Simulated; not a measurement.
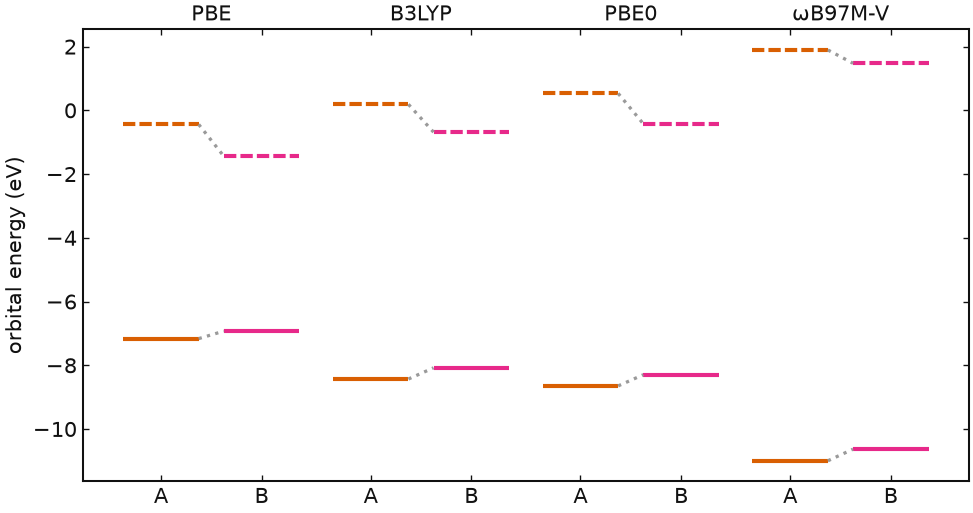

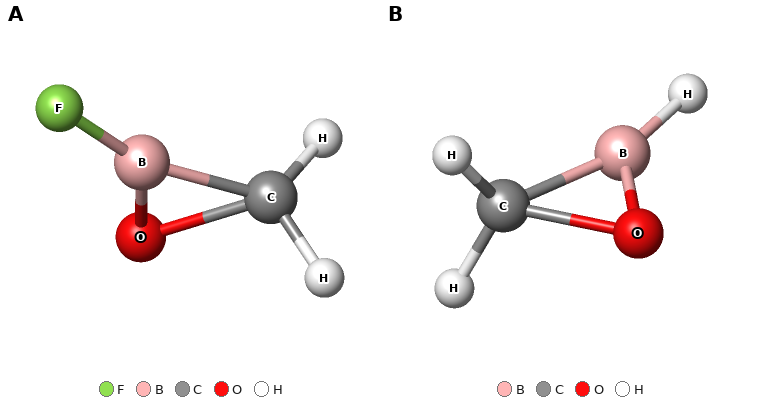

One change: A, CH₂BFO (SMILES FB1CO1), becomes B, CH₃BO (SMILES B1CO1). F on B is replaced by H. HOMO (solid) and LUMO (dashed) computed in def2-TZVPP at PBE0-D4/def2-TZVP geometries, both minima by their frequencies, gas phase. Empty levels above zero depend strongly on the basis.

> What does the change do to HOMO and LUMO?

PBE: the HOMO rises by 0.24 eV, the LUMO falls by 1.00 eV, and the separation goes from 6.72 to 5.49 eV. B3LYP: the HOMO rises by 0.35 eV, the LUMO falls by 0.87 eV, and the separation goes from 8.62 to 7.39 eV. PBE0: the HOMO rises by 0.35 eV, the LUMO falls by 0.95 eV, and the separation goes from 9.18 to 7.87 eV. ωB97M-V: the HOMO rises by 0.37 eV, the LUMO falls by 0.42 eV, and the separation goes from 12.89 to 12.11 eV.

> Do the functionals agree on the effect?

They agree on the direction for both levels; the HOMO shift lies between 0.24 and 0.37 eV and the LUMO shift between −1.00 and −0.42 eV, while the separations themselves differ by up to 6.6 eV between functionals.
